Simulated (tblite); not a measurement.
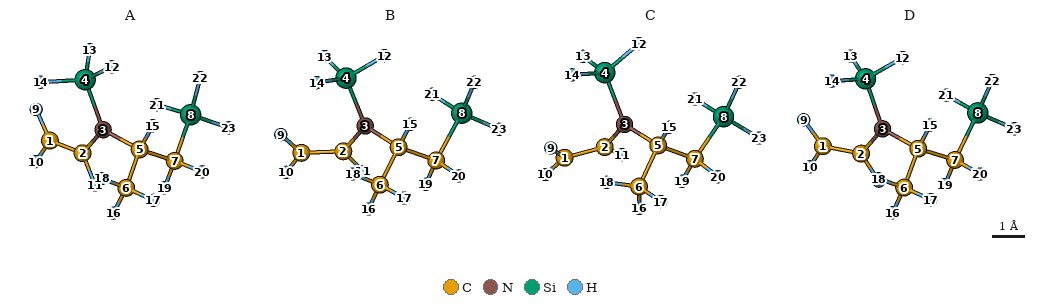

4 geometries from one relaxation of C5H15NSi2, in shuffled order. Style: ball-and-stick. Shown at a tilt.

Method: GFN2-xTB geometry optimisation, gas phase (tblite). 

### Put them in the order of the run, from the start to the converged end.

C, B, D, A. They are steps 0, 37, 82, 164, at +19.3 kcal/mol, +2.34 kcal/mol, +0.60 kcal/mol relative to the last. H9 moves most after the best rigid fit: 1.97 Å. By element the largest moves are H 1.97 Å, C 0.88 Å, Si 0.51 Å, N 0.22 Å. Among the contacts that change: C2–N3 1.457 → 1.379 Å, C7–Si8 1.836 → 1.903 Å, N3–Si4 1.788 → 1.733 Å, C7–H20 1.127 → 1.092 Å. Among the angles between lasting bonds that change: C1–C2–N3 114.5° → 126.4°, C5–C6–H16 103.4° → 111.3°, C2–C1–H9 116.1° → 122.6°. Groups turn about C2–N3 by about 70°, N3–Si4 by about 40°. After 164 geometry steps the energy has fallen by 19.3 kcal/mol.

Cost: the GFN2-xTB geometry optimisation behind this (23 atoms in its input) took 1.3 s (wall time) on one thread of Intel Xeon 6975P-C, with a peak memory of 0.18 GiB. The host was shared, so the time is rough.
